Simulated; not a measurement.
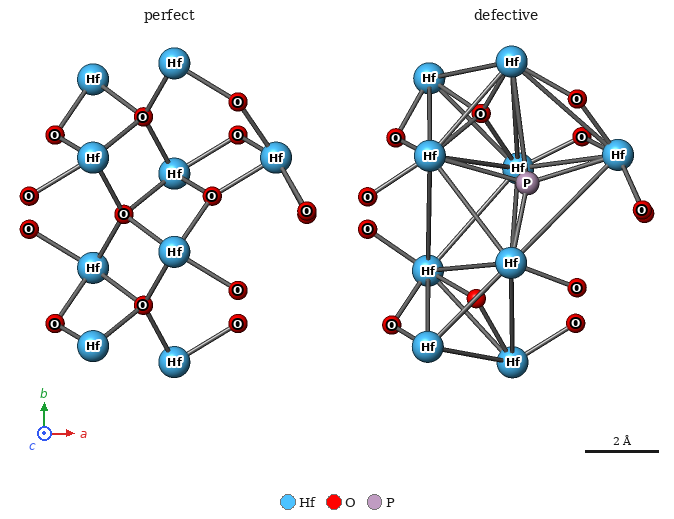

Left: perfect HfO$_{2}$. Right: the same region with a pair of point defects, after relaxing the atoms in a supercell of 96 sites. Style: ball-and-stick. Shown: the atoms within 4.6 Å of one point, in a slice 3.4 Å thick across the line of sight, along the c axis.

The calculation used an electronic-structure code, DFT, PBEsol, PAW, plane waves. (plane-wave cutoff 420 eV; k-point mesh 1 × 1 × 1; mesh shifted by (0.25, 0.25, 0.25); collinear spin) Fermi-Dirac smearing of 0.01 eV. A uniform background neutralises the charged cell. The axes drawn are those of the host's conventional cell.

Q: What kind of defect was made?

A: An oxygen atom is replaced by phosphorus and an oxygen atom is taken out (a vacancy), the two sites 2.5 Å apart.

The charge state of the cell is +2.

Q: How does the lattice respond?

A: In the host the O atom has 3 Hf at 2.05 to 2.13 Å; the P atom ends with 3 O at 2.40 to 2.85 Å, 4 Hf at 2.42 to 2.85 Å. Around the empty O site the host had 4 Hf at 2.13 to 2.23 Å, 2 O at 2.53 to 2.56 Å; after relaxation the nearest atoms are 1 P at 2.16 Å, 4 Hf at 2.27 to 2.57 Å, 2 O at 2.36 to 2.56 Å. Of the host's atoms, a hafnium atom moves furthest from its site, by 0.44 Å. The P atom itself moves 0.74 Å from where it was put. The cell's net moment is 1.00 μB.

Limits of the set-up: the cell is charged, on a uniform background, and energies carry no finite-size correction.

The PBEsol relaxation behind this (95 atoms in its input) took 14 s on one NVIDIA GB200 GPU, with 8 threads of Arm Neoverse V2. Launch command: `dft run in.yaml --threads 8 --pin off --max-ram 118750MiB --runs-dir r --events-out ev --progress --plain --backend cuda --devices 0, --max-vram 170GiB`. The machine was shared with other jobs. The program was a development build.
